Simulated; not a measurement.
**Run report: WH₂Cl₃OF₂, nudged elastic band**

The run: nudged elastic band of WH₂Cl₃OF₂, multiplicity 2. Method and program: UKS PBE/def2-SVP.

It belongs to a series of runs on one base structure; here: band between the two ends.

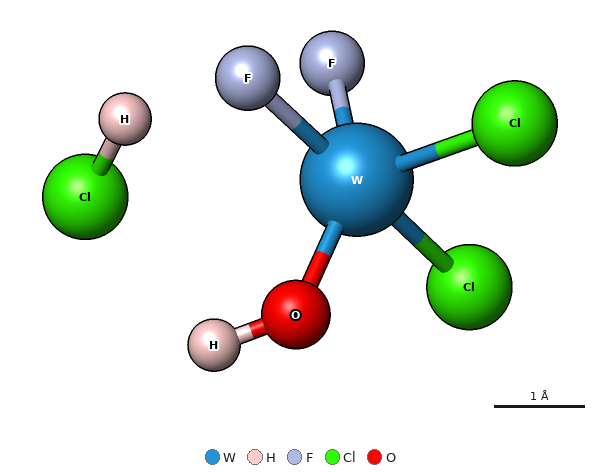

The input geometry (ball-and-stick view, seen on its broad side). Sticks mark near contacts. Bond lengths as drawn: Cl–H 1.34 Å, Cl–W 2.27 to 2.32 Å, F–W 1.86 to 1.99 Å, H–O 0.98 Å and O–W 1.86 Å.

Input file
```yaml
crystal:
  periodic: [false, false, false]
  atoms:
    - { symbol: W, position_ang: [-0.268664, -0.076078, -0.195684] }
    - { symbol: H, position_ang: [1.188686, 0.180881, 2.053102] }
    - { symbol: F, position_ang: [1.599329, 0.187932, 0.421684] }
    - { symbol: F, position_ang: [-0.456912, 1.70235, 0.309406] }
    - { symbol: Cl, position_ang: [-2.537798, -0.137553, -0.688494] }
    - { symbol: O, position_ang: [-0.205952, -1.840192, 0.374702] }
    - { symbol: H, position_ang: [-0.063126, -2.190609, 1.277619] }
    - { symbol: Cl, position_ang: [0.407577, -0.124221, -2.3591] }
    - { symbol: Cl, position_ang: [0.17846, -0.069612, 2.899067] }
magnetization:
  spin_polarized: true
  initial_magnetization: 1
basis:
  gaussian: { orbitals: def2-SVP }
hamiltonian:
  xc: pbe
neb:
  order_check: false
  images: 7
  f_tol: 0.05
  max_iterations: 58
  final_atoms:
    - { symbol: W, position_ang: [-0.11575007, -0.17922094, -0.15409448] }
    - { symbol: H, position_ang: [0.24018427, 1.20697469, 2.7013992] }
    - { symbol: F, position_ang: [1.79884636, -0.37106989, 0.03403811] }
    - { symbol: F, position_ang: [0.16463583, 1.61305578, 0.34292335] }
    - { symbol: Cl, position_ang: [-2.42945396, 0.11948619, -0.16781964] }
    - { symbol: O, position_ang: [-0.23578344, -1.98863804, 0.31106468] }
    - { symbol: H, position_ang: [0.50994601, -2.52001637, 0.65419702] }
    - { symbol: Cl, position_ang: [0.05994713, -0.21374381, -2.42209998] }
    - { symbol: Cl, position_ang: [-0.15097213, -0.0339296, 2.79269374] }
  initial_path:
    images:
      - { positions_ang: [[-0.268664, -0.076078, -0.195684], [1.188686, 0.180881, 2.053102], [1.599329, 0.187932, 0.421684], [-0.456912, 1.70235, 0.309406], [-2.537798, -0.137553, -0.688494], [-0.205952, -1.840192, 0.374702], [-0.063126, -2.190609, 1.277619], [0.407577, -0.124221, -2.3591], [0.17846, -0.069612, 2.899067]] }
      - { positions_ang: [[-0.19787525, -0.0628237, -0.14971518], [0.87886849, 0.15458242, 2.02848609], [1.66536619, 0.13686287, 0.32852349], [-0.33997475, 1.73291285, 0.20587644], [-2.49689851, -0.11109913, -0.53897582], [-0.14988332, -1.87029632, 0.3024301], [0.04554671, -2.20600008, 1.2046696], [0.32904273, -0.12888102, -2.36869959], [0.1074077, -0.01235988, 3.07970687]] }
      - { positions_ang: [[-0.1270865, -0.04956941, -0.10374637], [0.56905097, 0.12828384, 2.00387018], [1.73140338, 0.08579373, 0.23536298], [-0.22303749, 1.76347569, 0.10234689], [-2.45599901, -0.08464526, -0.38945764], [-0.09381463, -1.90040064, 0.23015819], [0.15421942, -2.22139117, 1.1317202], [0.25050846, -0.13354104, -2.37829918], [0.0363554, 0.04489224, 3.26034675]] }
      - { positions_ang: [[-0.05629775, -0.03631511, -0.05777755], [0.25923346, 0.10198526, 1.97925427], [1.79744058, 0.0347246, 0.14220248], [-0.10610024, 1.79403854, -0.00118267], [-2.41509952, -0.05819138, -0.23993945], [-0.03774595, -1.93050496, 0.15788629], [0.26289214, -2.23678225, 1.0587708], [0.17197419, -0.13820106, -2.38789877], [-0.0346969, 0.10214437, 3.44098662]] }
      - { positions_ang: [[0.014491, -0.02306081, -0.01180874], [-0.05058406, 0.07568668, 1.95463835], [1.86347777, -0.01634454, 0.04904197], [0.01083702, 1.82460138, -0.10471223], [-2.37420002, -0.03173751, -0.09042127], [0.01832274, -1.96060928, 0.08561438], [0.37156485, -2.25217334, 0.9858214], [0.09343992, -0.14286108, -2.39749836], [-0.1057492, 0.15939649, 3.6216265]] }
      - { positions_ang: [[-0.01806927, -0.06210085, -0.04738017], [0.02210803, 0.35850869, 2.14132857], [1.84731992, -0.10502588, 0.045291], [0.04928672, 1.77171498, 0.00719667], [-2.38801351, 0.00606841, -0.10977086], [-0.04520381, -1.96761647, 0.14197696], [0.40616014, -2.31913409, 0.9029153], [0.08506672, -0.16058176, -2.40364876], [-0.11705493, 0.11106497, 3.41439331]] }
      - { positions_ang: [[-0.05062954, -0.10114088, -0.08295161], [0.09480011, 0.64133069, 2.32801878], [1.83116207, -0.19370722, 0.04154004], [0.08773642, 1.71882858, 0.11910556], [-2.40182699, 0.04387434, -0.12912046], [-0.10873035, -1.97462366, 0.19833953], [0.44075543, -2.38609485, 0.82000921], [0.07669352, -0.17830244, -2.40979917], [-0.12836066, 0.06273344, 3.20716012]] }
      - { positions_ang: [[-0.08318981, -0.14018091, -0.11852305], [0.16749219, 0.92415269, 2.51470899], [1.81500421, -0.28238856, 0.03778907], [0.12618612, 1.66594218, 0.23101446], [-2.41564048, 0.08168026, -0.14847005], [-0.17225689, -1.98163085, 0.2547021], [0.47535072, -2.45305561, 0.73710311], [0.06832032, -0.19602312, -2.41594957], [-0.13966639, 0.01440192, 2.99992693]] }
      - { positions_ang: [[-0.11575007, -0.17922094, -0.15409448], [0.24018427, 1.20697469, 2.7013992], [1.79884636, -0.37106989, 0.03403811], [0.16463583, 1.61305578, 0.34292335], [-2.42945396, 0.11948619, -0.16781964], [-0.23578344, -1.98863804, 0.31106468], [0.50994601, -2.52001637, 0.65419702], [0.05994713, -0.21374381, -2.42209998], [-0.15097213, -0.0339296, 2.79269374]] }
```

Run on 4 threads of Arm Neoverse V1, 24 GiB of memory available, shared host.

Run as:
```bash
dft run input.yaml --threads 4 --pin off --max-ram 5120MiB --backend cpu --events-out ev --progress --plain --runs-dir out
```

What the program printed
```
Engine: dft, aarch64-unknown-linux-gnu
Functional definition: PBE
  parameter kappa = 0.804
  parameter beta = 0.06672455060314922
  exchange = pbe_x(kappa = kappa, mu = beta*pi^2/3)
  correlation = pbe_c(beta = beta)
1447 factors; their error is unknown
mean field evaluation 1: about -46865.2910 eV, gradient 5.1e1 eV
mean field evaluation 2: about -46678.4367 eV, gradient 2.0e2 eV
mean field evaluation 4: about -46872.3443 eV, gradient 2.5e1 eV
mean field evaluation 8: about -46874.4809 eV, gradient 2.7e-1 eV
mean field evaluation 16: about -46874.3944 eV, gradient 1.6e-3 eV
mean field evaluation 32: about -46873.6588 eV, gradient 2.1e0 eV
mean field -46874.39435040 eV, -1722.6022197716 hartree, gradient 2.2e-5 eV, S^2 0.753194; 4 other end points of the search recorded, 0 dependent functions left out
the calculation of the forces begins
reference -46874.39441932 eV, -1722.6022223045 hartree; 47, 46 occupied and 91, 92 virtual orbitals, 1447 factors
1447 factors; their error is unknown
mean field evaluation 64: about -46874.3523 eV, gradient 1.9e-5 eV
mean field -46874.35228808 eV, -1722.6006740098 hartree, gradient 1.9e-5 eV, S^2 0.753298; 4 other end points of the search recorded, 0 dependent functions left out
[... from here on the field's lines of each further geometry are left out, up to the last ...]
NEB iter   1: max|band force component| = 1.035e1 eV/Å  barrier→ = 2.4518 eV  barrier← = 2.4097 eV  Δτ_max = 0.2000 Å  (1223 SCF iters)
NEB iter   2: max|band force component| = 3.668e0 eV/Å  barrier→ = 1.5300 eV  barrier← = 1.4879 eV  Δτ_max = 0.1969 Å  (360 SCF iters)
NEB iter   3: max|band force component| = 1.607e0 eV/Å  barrier→ = 0.9678 eV  barrier← = 0.9257 eV  Δτ_max = 0.2000 Å  (324 SCF iters)
NEB iter   4: max|band force component| = 5.086e0 eV/Å  barrier→ = 1.0103 eV  barrier← = 0.9683 eV  Δτ_max = 0.0997 Å  (312 SCF iters)
NEB iter   5: max|band force component| = 5.712e-1 eV/Å  barrier→ = 0.6416 eV  barrier← = 0.5995 eV  Δτ_max = 0.1973 Å  (289 SCF iters)
NEB iter   6: max|band force component| = 4.405e-1 eV/Å  barrier→ = 0.5247 eV  barrier← = 0.4826 eV  CI = image 4  Δτ_max = 0.1921 Å  (296 SCF iters)
NEB iter   7: max|band force component| = 7.307e-1 eV/Å  barrier→ = 0.4272 eV  barrier← = 0.3851 eV  CI = image 4  Δτ_max = 0.1012 Å  (288 SCF iters)
NEB iter   8: max|band force component| = 6.425e-1 eV/Å  barrier→ = 0.3806 eV  barrier← = 0.3386 eV  CI = image 4  Δτ_max = 0.1010 Å  (269 SCF iters)
NEB iter   9: max|band force component| = 6.401e-1 eV/Å  barrier→ = 0.3341 eV  barrier← = 0.2920 eV  CI = image 4  Δτ_max = 0.1955 Å  (270 SCF iters)
NEB iter  10: max|band force component| = 4.033e-1 eV/Å  barrier→ = 0.2641 eV  barrier← = 0.2220 eV  CI = image 4  Δτ_max = 0.2000 Å  (273 SCF iters)
NEB iter  11: max|band force component| = 4.707e-1 eV/Å  barrier→ = 0.2046 eV  barrier← = 0.1625 eV  CI = image 4  Δτ_max = 0.0992 Å  (283 SCF iters)
NEB iter  12: max|band force component| = 3.884e-1 eV/Å  barrier→ = 0.1827 eV  barrier← = 0.1406 eV  CI = image 4  Δτ_max = 0.1014 Å  (273 SCF iters)
NEB iter  13: max|band force component| = 2.695e-1 eV/Å  barrier→ = 0.1558 eV  barrier← = 0.1137 eV  CI = image 4  Δτ_max = 0.0997 Å  (279 SCF iters)
NEB iter  14: max|band force component| = 2.798e-1 eV/Å  barrier→ = 0.1209 eV  barrier← = 0.0788 eV  CI = image 4  Δτ_max = 0.0979 Å  (265 SCF iters)
NEB iter  15: max|band force component| = 3.994e-1 eV/Å  barrier→ = 0.1106 eV  barrier← = 0.0685 eV  CI = image 4  Δτ_max = 0.1347 Å  (266 SCF iters)
NEB iter  16: max|band force component| = 4.292e-1 eV/Å  barrier→ = 0.1185 eV  barrier← = 0.0764 eV  CI = image 4  Δτ_max = 0.0678 Å  (270 SCF iters)
NEB iter  17: max|band force component| = 3.990e-1 eV/Å  barrier→ = 0.1025 eV  barrier← = 0.0605 eV  CI = image 4  Δτ_max = 0.1345 Å  (264 SCF iters)
NEB iter  18: max|band force component| = 2.857e-1 eV/Å  barrier→ = 0.0935 eV  barrier← = 0.0514 eV  CI = image 4  Δτ_max = 0.1361 Å  (269 SCF iters)
NEB iter  19: max|band force component| = 3.406e-1 eV/Å  barrier→ = 0.0756 eV  barrier← = 0.0335 eV  CI = image 4  Δτ_max = 0.1317 Å  (259 SCF iters)
NEB iter  20: max|band force component| = 3.329e-1 eV/Å  barrier→ = 0.0675 eV  barrier← = 0.0255 eV  CI = image 4  Δτ_max = 0.1752 Å  (263 SCF iters)
NEB iter  21: max|band force component| = 5.503e-1 eV/Å  barrier→ = 0.0670 eV  barrier← = 0.0249 eV  CI = image 4  Δτ_max = 0.0857 Å  (265 SCF iters)
NEB iter  22: max|band force component| = 3.012e-1 eV/Å  barrier→ = 0.0600 eV  barrier← = 0.0179 eV  CI = image 4  Δτ_max = 0.1391 Å  (261 SCF iters)
NEB iter  23: max|band force component| = 7.330e-1 eV/Å  barrier→ = 0.0581 eV  barrier← = 0.0160 eV  CI = image 7  Δτ_max = 0.1696 Å  (270 SCF iters)
NEB iter  24: max|band force component| = 5.793e-1 eV/Å  barrier→ = 0.0594 eV  barrier← = 0.0173 eV  CI = image 7  Δτ_max = 0.1992 Å  (267 SCF iters)
NEB iter  25: max|band force component| = 1.592e0 eV/Å  barrier→ = 0.0706 eV  barrier← = 0.0285 eV  CI = image 5  Δτ_max = 0.2000 Å  (270 SCF iters)
NEB iter  26: max|band force component| = 6.929e-1 eV/Å  barrier→ = 0.0700 eV  barrier← = 0.0280 eV  CI = image 7  Δτ_max = 0.1515 Å  (275 SCF iters)
NEB iter  27: max|band force component| = 2.021e-1 eV/Å  barrier→ = 0.0596 eV  barrier← = 0.0175 eV  CI = image 7  Δτ_max = 0.2000 Å  (271 SCF iters)
NEB iter  28: max|band force component| = 7.230e-1 eV/Å  barrier→ = 0.1013 eV  barrier← = 0.0593 eV  CI = image 6  Δτ_max = 0.1004 Å  (266 SCF iters)
NEB iter  29: max|band force component| = 2.423e-1 eV/Å  barrier→ = 0.0684 eV  barrier← = 0.0263 eV  CI = image 7  Δτ_max = 0.1153 Å  (277 SCF iters)
NEB iter  30: max|band force component| = 1.081e0 eV/Å  barrier→ = 0.0610 eV  barrier← = 0.0190 eV  CI = image 5  Δτ_max = 0.0587 Å  (272 SCF iters)
NEB iter  31: max|band force component| = 7.846e-1 eV/Å  barrier→ = 0.0600 eV  barrier← = 0.0179 eV  CI = image 6  Δτ_max = 0.1157 Å  (251 SCF iters)
NEB iter  32: max|band force component| = 2.576e-1 eV/Å  barrier→ = 0.0679 eV  barrier← = 0.0259 eV  CI = image 5  Δτ_max = 0.1454 Å  (273 SCF iters)
NEB iter  33: max|band force component| = 3.965e-1 eV/Å  barrier→ = 0.0599 eV  barrier← = 0.0178 eV  CI = image 6  Δτ_max = 0.0736 Å  (265 SCF iters)
NEB iter  34: max|band force component| = 1.092e-1 eV/Å  barrier→ = 0.0596 eV  barrier← = 0.0175 eV  CI = image 6  Δτ_max = 0.0206 Å  (265 SCF iters)
the calculation of the forces begins
reference -46874.34295530 eV, -1722.6003310364 hartree; 47, 46 occupied and 91, 92 virtual orbitals, 1447 factors
1447 factors; their error is unknown
mean field evaluation 2560: about -46874.3348 eV, gradient 5.3e-5 eV
mean field -46874.33481351 eV, -1722.6000318311 hartree, gradient 2.4e-5 eV, S^2 0.753224; 5 other end points of the search recorded, 0 dependent functions left out
the calculation of the forces begins
reference -46874.33488428 eV, -1722.6000344318 hartree; 47, 46 occupied and 91, 92 virtual orbitals, 1447 factors
NEB iter  35: max|band force component| = 4.143e-2 eV/Å  barrier→ = 0.0595 eV  barrier← = 0.0175 eV  CI = image 6  Δτ_max = 0.0000 Å  (858 SCF iters)
```

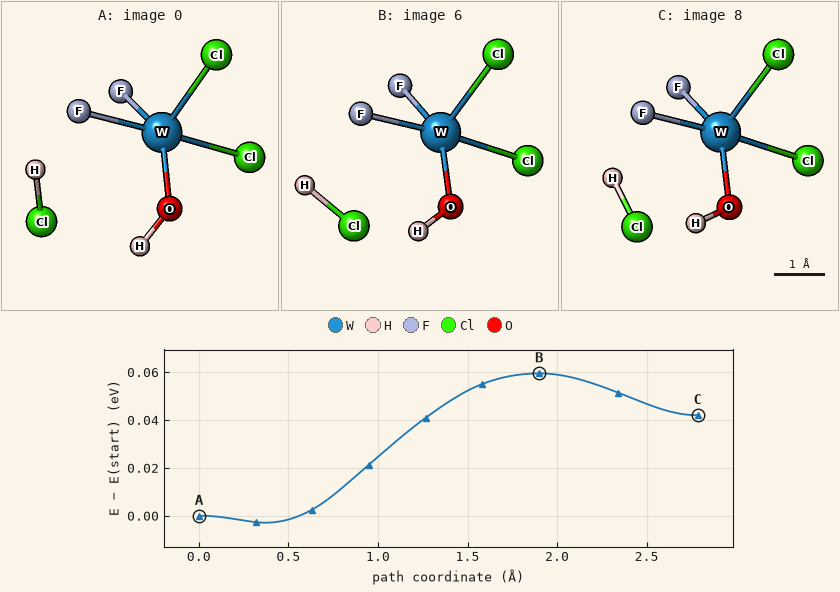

Images of the last band (counted from 0; ball-and-stick, seen at a tilt) above the energy along the path; the line is a cubic interpolation that uses the forces. The highest image is number 6, 0.060 eV above the start and 0.017 eV above the end (the climbing image); the end lies 0.042 eV above the start. The path is 2.78 Å long. The band converged in 35 iterations.

```
Total energy: -46874.33488428 eV, -1722.6000344318 hartree
Atom 0 at    -0.182264    -0.138300    -0.180006 Å, force     0.004070     0.004739     0.001322 eV/Å
Atom 1 at     0.787403     0.790522     2.749681 Å, force     0.000109    -0.001616    -0.000994 eV/Å
Atom 2 at     1.726399    -0.138701     0.167276 Å, force    -0.001595    -0.000960    -0.000250 eV/Å
Atom 3 at    -0.069437     1.686410     0.223715 Å, force    -0.001556     0.001252     0.000511 eV/Å
Atom 4 at    -2.509331    -0.010060    -0.323179 Å, force     0.001236    -0.000895    -0.000857 eV/Å
Atom 5 at    -0.190371    -1.942903     0.301661 Å, force    -0.013008    -0.006449    -0.003194 eV/Å
Atom 6 at     0.437246    -2.455349     0.844668 Å, force     0.008668     0.003791     0.002360 eV/Å
Atom 7 at     0.127229    -0.207994    -2.432560 Å, force     0.001072    -0.000694     0.000261 eV/Å
Atom 8 at    -0.285275     0.049274     2.741046 Å, force     0.001004     0.000831     0.000841 eV/Å
Dipole moment:     0.350944    -0.301430     0.769149 e Å
this run last wrote the band of iteration 35 to [file]
```

The last band as extended XYZ (Å, eV, eV/Å)
```
9
Properties=species:S:1:pos:R:3:forces:R:3 image=0 energy=-46874.39435
W    -0.2687   -0.0761   -0.1957    0.0155  -0.0019   0.0028
H     1.1887    0.1809    2.0531   -0.0089  -0.0060   0.0080
F     1.5993    0.1879    0.4217   -0.0076   0.0077  -0.0077
F    -0.4569    1.7024    0.3094    0.0000  -0.0028   0.0023
Cl   -2.5378   -0.1376   -0.6885   -0.0006   0.0009  -0.0021
O    -0.2060   -1.8402    0.3747   -0.0018   0.0011  -0.0109
H    -0.0631   -2.1906    1.2776   -0.0026  -0.0001   0.0117
Cl    0.4076   -0.1242   -2.3591   -0.0024  -0.0010   0.0029
Cl    0.1785   -0.0696    2.8991    0.0085   0.0021  -0.0071
9
Properties=species:S:1:pos:R:3:forces:R:3 image=1 energy=-46874.39695
W    -0.2341   -0.0750   -0.1415    0.0004   0.0019   0.0019
H     1.1703    0.2251    2.0501   -0.0013   0.0009   0.0017
F     1.6433    0.2032    0.4541    0.0010  -0.0008   0.0008
F    -0.4154    1.7268    0.2838    0.0030   0.0009  -0.0017
Cl   -2.5208   -0.1526   -0.5682   -0.0004   0.0010   0.0037
O    -0.1394   -1.8600    0.3526    0.0019  -0.0036  -0.0026
H    -0.0992   -2.3532    1.1933    0.0018  -0.0030  -0.0017
Cl    0.3683   -0.0993   -2.3292   -0.0021  -0.0004   0.0003
Cl    0.0687    0.0179    2.7973   -0.0043   0.0031  -0.0025
9
Properties=species:S:1:pos:R:3:forces:R:3 image=2 energy=-46874.39172
W    -0.2325   -0.0773   -0.1222   -0.0053  -0.0005   0.0005
H     1.1108    0.2707    2.1278    0.0094  -0.0081  -0.0274
F     1.6457    0.1526    0.4770    0.0034   0.0111   0.0100
F    -0.3390    1.7482    0.2324   -0.0111   0.0004   0.0036
Cl   -2.5307   -0.1155   -0.4900    0.0021  -0.0066  -0.0069
O    -0.1354   -1.8720    0.3368    0.0036   0.0061   0.0046
H     0.0615   -2.4463    1.0980   -0.0205  -0.0004   0.0106
Cl    0.3186   -0.1193   -2.3258    0.0089   0.0041   0.0027
Cl   -0.0573    0.0918    2.7583    0.0095  -0.0061   0.0024
9
Properties=species:S:1:pos:R:3:forces:R:3 image=3 energy=-46874.37294
W    -0.2291   -0.0900   -0.1317   -0.0020   0.0103   0.0046
H     1.0543    0.3511    2.2997    0.0087  -0.0192  -0.0418
F     1.6440    0.0949    0.4434   -0.0053   0.0146   0.0159
F    -0.2843    1.7468    0.1919   -0.0141   0.0012  -0.0009
Cl   -2.5365   -0.1018   -0.4579    0.0000  -0.0077  -0.0103
O    -0.1434   -1.8877    0.3308    0.0024   0.0067   0.0043
H     0.2331   -2.4633    1.0195   -0.0192  -0.0050   0.0170
Cl    0.2756   -0.1571   -2.3476    0.0128   0.0048   0.0079
Cl   -0.1722    0.1400    2.7442    0.0167  -0.0057   0.0032
9
Properties=species:S:1:pos:R:3:forces:R:3 image=4 energy=-46874.35339
W    -0.2175   -0.1055   -0.1495   -0.0091   0.0106   0.0046
H     0.9968    0.4619    2.4981    0.0139  -0.0229  -0.0334
F     1.6616    0.0273    0.3663    0.0019   0.0121   0.0154
F    -0.2238    1.7344    0.1778   -0.0154   0.0019  -0.0081
Cl   -2.5358   -0.0854   -0.4172    0.0036  -0.0069  -0.0091
O    -0.1526   -1.9081    0.3178   -0.0023   0.0177   0.0109
H     0.3441   -2.4541    0.9530   -0.0099  -0.0080   0.0091
Cl    0.2227   -0.1815   -2.3799    0.0100   0.0014   0.0065
Cl   -0.2539    0.1438    2.7258    0.0072  -0.0059   0.0041
9
Properties=species:S:1:pos:R:3:forces:R:3 image=5 energy=-46874.33924
W    -0.2092   -0.1182   -0.1622    0.0216  -0.0223  -0.0066
H     0.9400    0.5926    2.6421    0.0021  -0.0230  -0.0107
F     1.6887   -0.1011    0.2688   -0.0197   0.0064   0.0019
F    -0.1111    1.7161    0.1921   -0.0090   0.0098  -0.0028
Cl   -2.5308   -0.0067   -0.3608   -0.0068  -0.0018  -0.0038
O    -0.2143   -1.9259    0.3139    0.0104   0.0426   0.0104
H     0.3944   -2.4386    0.8773   -0.0062  -0.0160   0.0043
Cl    0.1585   -0.2044   -2.4056    0.0025  -0.0002   0.0025
Cl   -0.2745    0.1191    2.7267    0.0051   0.0045   0.0050
9
Properties=species:S:1:pos:R:3:forces:R:3 image=6 energy=-46874.33481
W    -0.1823   -0.1383   -0.1800    0.0041   0.0047   0.0013
H     0.7874    0.7905    2.7497    0.0001  -0.0016  -0.0010
F     1.7264   -0.1387    0.1673   -0.0016  -0.0010  -0.0003
F    -0.0694    1.6864    0.2237   -0.0016   0.0013   0.0005
Cl   -2.5093   -0.0101   -0.3232    0.0012  -0.0009  -0.0009
O    -0.1904   -1.9429    0.3017   -0.0130  -0.0064  -0.0032
H     0.4372   -2.4553    0.8447    0.0087   0.0038   0.0024
Cl    0.1272   -0.2080   -2.4326    0.0011  -0.0007   0.0003
Cl   -0.2853    0.0493    2.7410    0.0010   0.0008   0.0008
9
Properties=species:S:1:pos:R:3:forces:R:3 image=7 energy=-46874.34288
W    -0.1557   -0.1629   -0.1765    0.0041   0.0045   0.0014
H     0.5255    1.0405    2.7620   -0.0155   0.0160  -0.0056
F     1.7597   -0.2545    0.0938   -0.0045  -0.0090  -0.0089
F     0.0295    1.6436    0.2954    0.0090   0.0018   0.0019
Cl   -2.4783    0.0300   -0.2736    0.0070   0.0021   0.0039
O    -0.2125   -1.9706    0.3045   -0.0036  -0.0043   0.0050
H     0.5034   -2.4620    0.7524    0.0069  -0.0008  -0.0066
Cl    0.1033   -0.2124   -2.4363   -0.0027   0.0013   0.0021
Cl   -0.2331   -0.0188    2.7706   -0.0006  -0.0116   0.0069
9
Properties=species:S:1:pos:R:3:forces:R:3 image=8 energy=-46874.35229
W    -0.1158   -0.1792   -0.1541   -0.0169   0.0032   0.0105
H     0.2402    1.2070    2.7014   -0.0055  -0.0165  -0.0029
F     1.7988   -0.3711    0.0340    0.0054  -0.0025  -0.0094
F     0.1646    1.6131    0.3429    0.0061   0.0097   0.0035
Cl   -2.4295    0.1195   -0.1678    0.0112  -0.0042  -0.0015
O    -0.2358   -1.9886    0.3111   -0.0027  -0.0237   0.0024
H     0.5099   -2.5200    0.6542   -0.0016   0.0155  -0.0006
Cl    0.0599   -0.2137   -2.4221    0.0024   0.0024  -0.0004
Cl   -0.1510   -0.0339    2.7927    0.0016   0.0160  -0.0015
```

Results in brief

```tsv
quantity	value
outcome	converged
highest image above the start	0.059 eV
highest image above the end	0.018 eV
wall time	18 min (CPU time 71 min)
peak memory	0.44 GiB
```

Whether the highest image is a saddle point, and of what order, was not checked.
